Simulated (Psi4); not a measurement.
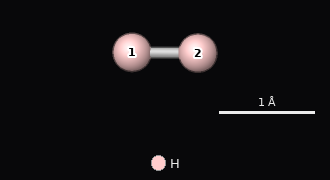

Fig. 1: The starting structure (ball-and-stick view, seen on its broad side; atoms are numbered from 1 in the order of the input). Bond lengths as drawn: H–H 0.70 Å.

**Geometry relaxation, with input and output: H$_{2}$ (part 1 of 2)**

- system: H$_{2}$, SMILES [H][H]
- method: HF/6-31G*, RHF (Psi4 1.11)

The atoms were displaced at random from an optimised geometry.

**The input (job.py)**
```python
import psi4

psi4.set_memory(1600000000)
psi4.set_num_threads(1)
psi4.core.set_output_file('output.dat', False)

molecule = psi4.geometry("""
0 1
H      0.54576613    -0.05938464     0.32418441
H     -0.55547933     0.20632408    -0.35019460
units au
""")

psi4.set_options({
    'basis': '6-31G*',
    'geom_maxiter': 60,
})

e_tot, wfn = psi4.optimize("scf", return_wfn=True)
print(f'scf energy: {e_tot:.10f} Eh')
print(molecule.to_string(dtype='xyz', units='Angstrom'))
for k, v in sorted(psi4.core.scalar_variables().items()):
    print(f'{k:45s} {v:18.10f}')
```

Launched with:
```bash
python job.py
```

**What the program printed**
```
gradient() will perform analytic gradient computation.

   => Loading Basis Set <=

    Name: 6-31G*
    Role: ORBITAL
    Keyword: BASIS

         ---------------------------------------------------------
                                   SCF
                              RHF Reference
                        1 Threads,   1525 MiB Core
         ---------------------------------------------------------

  ==> Geometry <==

    Molecular point group: d2h
    Full point group: D_inf_h

    Geometry (in Bohr), charge = 0, multiplicity = 1:

       Center              X                  Y                   Z               Mass
    ------------   -----------------  -----------------  -----------------  -----------------
         H            0.659190741778     0.000000000000     0.000000000000     1.007825032230
         H           -0.659190741778    -0.000000000000     0.000000000000     1.007825032230

  Running in d2h symmetry.

  Rotational constants: A = ************  B =     68.73167  C =     68.73167 [cm^-1]
  Rotational constants: A = ************  B = 2060523.62710  C = 2060523.62710 [MHz]
  Nuclear repulsion =    0.758505798566572

  Charge       = 0
  Multiplicity = 1
  Electrons    = 2
  Nalpha       = 1
  Nbeta        = 1

  ==> Algorithm <==

  SCF Algorithm Type is DF.
  DIIS enabled.
  MOM disabled.
  Fractional occupation disabled.
  Guess Type is SAD.
  Energy threshold   = 1.00e-08
  Density threshold  = 1.00e-08
  Integral threshold = 1.00e-12

  ==> Primary Basis <==

  Basis Set: 6-31G*
    Blend: 6-31G*
    Number of shells: 4
    Number of basis functions: 4
    Number of Cartesian functions: 4
    Spherical Harmonics?: false
    Max angular momentum: 0

   => Loading Basis Set <=

    Name: (6-31G* AUX)
    Role: JKFIT
    Keyword: DF_BASIS_SCF

  ==> Integral Setup <==

  DFHelper Memory: AOs need 0.000 GiB; user supplied 1.118 GiB.
  SCF_SUBTYPE=INCORE selected. In-core MEM_DF algorithm will be used.
  Using in-core AOs.

  ==> MemDFJK: Density-Fitted J/K Matrices <==

    J tasked:                   Yes
    K tasked:                   Yes
    wK tasked:                   No
    Memory [MiB]:              1144
    Algorithm:                 Core
    Schwarz Cutoff:           1E-12
    Mask sparsity (%):       0.0000
    Fitting Condition:        1E-10

   => Auxiliary Basis Set <=

  Basis Set: (6-31G* AUX)
    Blend: CC-PVDZ-JKFIT
    Number of shells: 18
    Number of basis functions: 50
    Number of Cartesian functions: 50
    Spherical Harmonics?: false
    Max angular momentum: 2

  Minimum eigenvalue in the overlap matrix is 2.9260544495E-01.
  Reciprocal condition number of the overlap matrix is 1.7137541179E-01.
    Using symmetric orthogonalization.

  ==> Pre-Iterations <==

  SCF Guess: Superposition of Atomic Densities via on-the-fly atomic UHF (no occupation information).

   -------------------------
    Irrep   Nso     Nmo
   -------------------------
     Ag         2       2
     B1g        0       0
     B2g        0       0
     B3g        0       0
     Au         0       0
     B1u        0       0
     B2u        0       0
     B3u        2       2
   -------------------------
    Total       4       4
   -------------------------

  ==> Iterations <==

                           Total Energy        Delta E     RMS |[F,P]|

   @DF-RHF iter SAD:    -0.84756123384685   -8.47561e-01   0.00000e+00
   @DF-RHF iter   1:    -1.12403558659690   -2.76474e-01   1.69463e-02 ADIIS/DIIS
   @DF-RHF iter   2:    -1.12596319848614   -1.92761e-03   2.47970e-03 ADIIS/DIIS
   @DF-RHF iter   3:    -1.12600550736979   -4.23089e-05   3.79469e-05 DIIS
   @DF-RHF iter   4:    -1.12600551728747   -9.91768e-09   3.74238e-08 DIIS
   @DF-RHF iter   5:    -1.12600551728747   -9.10383e-15   2.42254e-11 DIIS
  Energy and wave function converged.

  ==> Post-Iterations <==

    Orbital Energies [Eh]
    ---------------------

    Doubly Occupied:

       1Ag    -0.609010

    Virtual:

       1B3u    0.249702     2Ag     0.754583     2B3u    1.463816

    Final Occupation by Irrep:
             Ag   B1g   B2g   B3g    Au   B1u   B2u   B3u
    DOCC [     1,    0,    0,    0,    0,    0,    0,    0 ]
    NA   [     1,    0,    0,    0,    0,    0,    0,    0 ]
    NB   [     1,    0,    0,    0,    0,    0,    0,    0 ]

  @DF-RHF Final Energy:    -1.12600551728747

   => Energetics <=

    Nuclear Repulsion Energy =              0.7585057985665717
    One-Electron Energy =                  -2.5510025965817524
    Two-Electron Energy =                   0.6664912807277059
    Total Energy =                         -1.1260055172874748

Computation Completed

Properties will be evaluated at   0.000000,   0.000000,   0.000000 [a0]

Properties computed using the SCF density matrix

 Multipole Moments:

 ------------------------------------------------------------------------------------
     Multipole            Electronic (a.u.)      Nuclear  (a.u.)        Total (a.u.)
 ------------------------------------------------------------------------------------

 L = 1.  Multiply by 2.5417464519 to convert [e a0] to [Debye]
 Dipole X            :          0.0000000            0.0000000            0.0000000
 Dipole Y            :          0.0000000            0.0000000            0.0000000
 Dipole Z            :          0.0000000            0.0000000            0.0000000
 Magnitude           :                                                    0.0000000

 ------------------------------------------------------------------------------------

	total time  =          0 seconds =       0.00 minutes

         ------------------------------------------------------------
                                   SCF GRAD
         ------------------------------------------------------------

  ==> Geometry <==

    Molecular point group: d2h
    Full point group: D_inf_h

    Geometry (in Bohr), charge = 0, multiplicity = 1:

       Center              X                  Y                   Z               Mass
    ------------   -----------------  -----------------  -----------------  -----------------
         H            0.659190741778     0.000000000000     0.000000000000     1.007825032230
         H           -0.659190741778    -0.000000000000     0.000000000000     1.007825032230

  Nuclear repulsion =    0.758505798566572

  ==> Basis Set <==

  Basis Set: 6-31G*
    Blend: 6-31G*
    Number of shells: 4
    Number of basis functions: 4
    Number of Cartesian functions: 4
    Spherical Harmonics?: false
    Max angular momentum: 0

  ==> DFJKGrad: Density-Fitted SCF Gradients <==

    Gradient:                    1
    J tasked:                  Yes
    K tasked:                  Yes
    wK tasked:                  No
    Integrals threads:           1
    Memory [MiB]:             1144
    Schwarz Cutoff:          1E-12
    Fitting Condition:       1E-10

   => Auxiliary Basis Set <=

  Basis Set: (6-31G* AUX)
    Blend: CC-PVDZ-JKFIT
    Number of shells: 18
    Number of basis functions: 50
    Number of Cartesian functions: 50
    Spherical Harmonics?: false
    Max angular momentum: 2

  -Total Gradient:
     Atom            X                  Y                   Z
    ------   -----------------  -----------------  -----------------
       1       -0.027955164208    -0.000000000000     0.000000000000
       2        0.027955164208     0.000000000000     0.000000000000

	total time  =          0 seconds =       0.00 minutes

    			-----------------------------------------

    			 OPTKING 3.0: for geometry optimizations

    			        with contributions from

    			-----------------------------------------

	                            ===> Fragment 1 <==

	 Z (Atomic Numbers)          Masses                          Geom
	       1.000000             1.007825          0.65919074  0.00000000  0.00000000
	       1.000000             1.007825         -0.65919074 -0.00000000  0.00000000

	 - Coordinate -           - BOHR/RAD -       - ANG/DEG -
	 R(1,2)           =         1.318381           0.697657

	        --- Internal Coordinate Step in ANG or DEG, aJ/ANG or AJ/DEG ---
	-------------------------------------------------------------------------------
	           Coordinate      Previous         Force          Change          New
	           ----------      --------        ------          ------        ------
	               R(1,2)       0.69766        0.23031        0.03241       0.73007
	-------------------------------------------------------------------------------

	                                 ==> Convergence Check <==

	Measures of convergence in internal coordinates in au.

	Criteria marked as inactive (o), active & met (*), and active & unmet ( ).

	----------------------------------------------------------------------------------------------~
	   Step    Total Energy     Delta E     Max Force     RMS Force      Max Disp      RMS Disp   ~
	----------------------------------------------------------------------------------------------~
	  Convergence Criteria     1.00e-06 *    3.00e-04 *             o    1.20e-03 *             o~
	----------------------------------------------------------------------------------------------~
	     1      -1.12600552   -1.13e+00      2.80e-02      2.80e-02 o    6.13e-02      6.13e-02 o  ~
	----------------------------------------------------------------------------------------------

Next Geometry in Ang
	Fragment 1 (Ang)

	    H   0.3650360948   0.0000000000   0.0000000000
	    H  -0.3650360948  -0.0000000000   0.0000000000

    Structure for next step:
    Molecular point group: d2h
    Full point group: D_inf_h

    Geometry (in Bohr), charge = 0, multiplicity = 1:

    H            0.689818245029     0.000000000000     0.000000000000
    H           -0.689818245029    -0.000000000000     0.000000000000

gradient() will perform analytic gradient computation.

   => Loading Basis Set <=

    Name: 6-31G*
    Role: ORBITAL
    Keyword: BASIS

         ---------------------------------------------------------
                                   SCF
                              RHF Reference
                        1 Threads,   1525 MiB Core
         ---------------------------------------------------------

  ==> Geometry <==

    Molecular point group: d2h
    Full point group: D_inf_h

    Geometry (in Bohr), charge = 0, multiplicity = 1:
```

Time and hardware: the Psi4 run behind this (2 atoms in its input) needed 6 s on one thread of Intel Xeon at 2.5 GHz (Skylake/Cascade Lake). The host was shared with other jobs, which can slow a run.
